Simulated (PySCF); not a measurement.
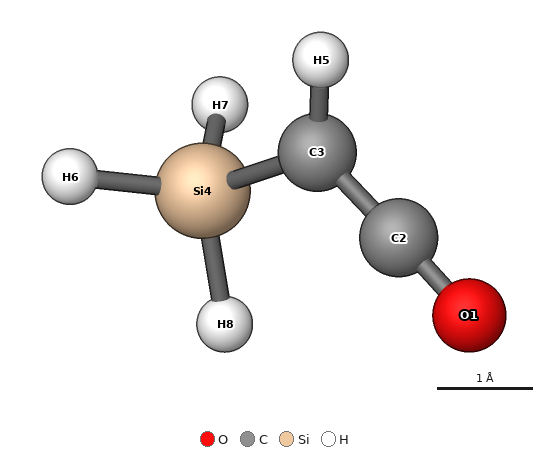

Fig. 1: The structure (ball-and-stick view, seen at a tilt; atoms are numbered from 1 in the order of the input). Bond lengths as drawn: C–C 1.31 Å, C–H 1.08 Å, C–O 1.16 Å, C–Si 1.85 Å and H–Si 1.48 to 1.49 Å.

**Single-point calculation, with input and output: C₂H₄OSi**

- system: C₂H₄OSi, multiplicity 3
- method: RPA (PBE)/6-31G*, UKS (PySCF 2.14.0)

The geometry is that of the parent species in another charge or spin state. The geometry comes from this level: PBE0-D4/def2-TZVP.

## Input (calc.py)
```python
from pyscf import gto, dft
from pyscf.gw.urpa import URPA

molecule = gto.Mole()
molecule.atom = '''
O      1.434400    -1.284900     1.947200
C      1.186900    -0.644700     1.017800
C      0.866900     0.072100    -0.027300
Si    -0.904900     0.278600    -0.507900
H      1.678700     0.527300    -0.583100
H     -1.291100     1.713700    -0.489300
H     -1.142900    -0.245400    -1.878100
H     -1.735900    -0.474000     0.465000
'''
molecule.verbose = 3
molecule.max_memory = 1860
molecule.spin = 2
molecule.basis = '6-31g*'
molecule.build()

mf = dft.UKS(molecule, xc='pbe')
mf.conv_tol = 1e-10
mf.grids.level = 4
mf.kernel()
if not mf.converged:
    mf = mf.newton().run(mf.mo_coeff, mf.mo_occ)

rpa = URPA(mf, frozen=8)
rpa.kernel()
e_exx = mf.to_hf().energy_tot(mf.make_rdm1())
e_final = e_exx + rpa.e_corr
print('E(%s) = %.9f' % ('PBE', e_final))
```

Machine: 1 thread of Arm Neoverse V1, 24 GiB of memory available, shared host.

Command:
```bash
OMP_NUM_THREADS=1 python calc.py
```

## What the program printed
```
WARN: HOMO -0.103662781827113 >= LUMO -0.284780157243711

WARN: HOMO -0.0172498758091839 >= LUMO -0.126421972855702

WARN: HOMO -0.0606837058699146 >= LUMO -0.186274314841666

WARN: HOMO -0.0621854031330211 >= LUMO -0.219653978339936

WARN: HOMO -0.0572414651133895 >= LUMO -0.199240733979231

WARN: HOMO -0.0610544918406677 >= LUMO -0.201926683776454

WARN: HOMO -0.0595894194143938 >= LUMO -0.200602515049471

WARN: HOMO -0.0607117638809216 >= LUMO -0.2009593585387

WARN: HOMO -0.060505195395443 >= LUMO -0.2007621315894

WARN: HOMO -0.060539021113871 >= LUMO -0.200781224830526

WARN: HOMO -0.0605248293008529 >= LUMO -0.200765966626876

WARN: HOMO -0.0605272902376375 >= LUMO -0.200768283174736

WARN: HOMO -0.0605273679802036 >= LUMO -0.200768537613186

WARN: HOMO -0.0605267699359091 >= LUMO -0.200768888543408

converged SCF energy = -442.802253887696  <S^2> = 2.00358  2S+1 = 3.0023857
E(URPA) = -442.417852584198  E_corr = -0.773974690831353  E_hf = -441.643877893366
E(PBE) = -442.415984710
```

## Results in brief

- outcome: converged
- total energy: −442.415985 hartree
- SCF energy: −442.802254 hartree
- correlation energy: −0.773975 hartree
- basis functions: 68
- ⟨S²⟩: 2.004
- wall time: 21 s
- peak memory: 0.36 GiB
